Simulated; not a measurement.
```yaml
atoms:
  - { symbol: C, position_ang: [-0.6725, 1.0930, 0.0933] }
  - { symbol: O, position_ang: [-1.6973, 0.2403, -0.3709] }
  - { symbol: Si, position_ang: [-2.6688, -0.9443, 0.3241] }
  - { symbol: S, position_ang: [-2.0268, -1.0144, 2.4382] }
  - { symbol: H, position_ang: [0.1998, 0.5165, 0.4768] }
  - { symbol: H, position_ang: [-0.3244, 1.7280, -0.7470] }
  - { symbol: H, position_ang: [-1.0317, 1.7622, 0.9079] }
  - { symbol: H, position_ang: [-1.0546, -0.0576, 2.4238] }
```

Theory: RKS PBE-D4/def2-SVP.

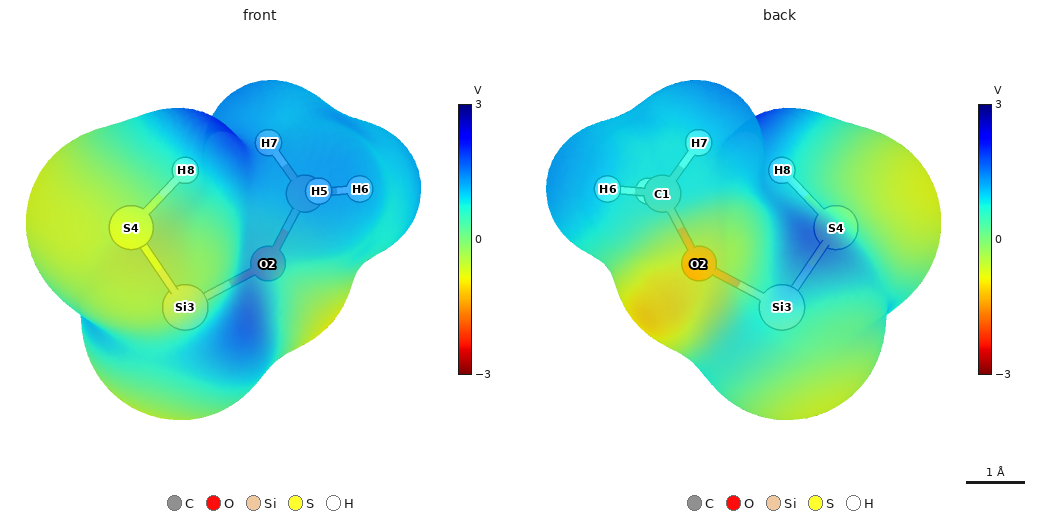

CH₄OSSi (SMILES CO[Si]S). The molecular electrostatic potential painted on the density surface at 0.004 e/bohr³, seen from the front and from behind; red is negative and blue positive.

### Where is the surface potential most negative and most positive?

The most negative region (about −1.1 V, or −25 kcal/mol for a unit charge) lies over O2, the most positive (about +2.0 V, or +46 kcal/mol for a unit charge) over H8. O2 is a likely acceptor of a hydrogen bond.

The PBE-D4/def2-SVP relaxation behind this (8 atoms in its input) needed 79 s (wall time) on one thread of Arm Neoverse V1, with a peak memory of 0.14 GiB. The host was shared with other jobs. The program was a development build.
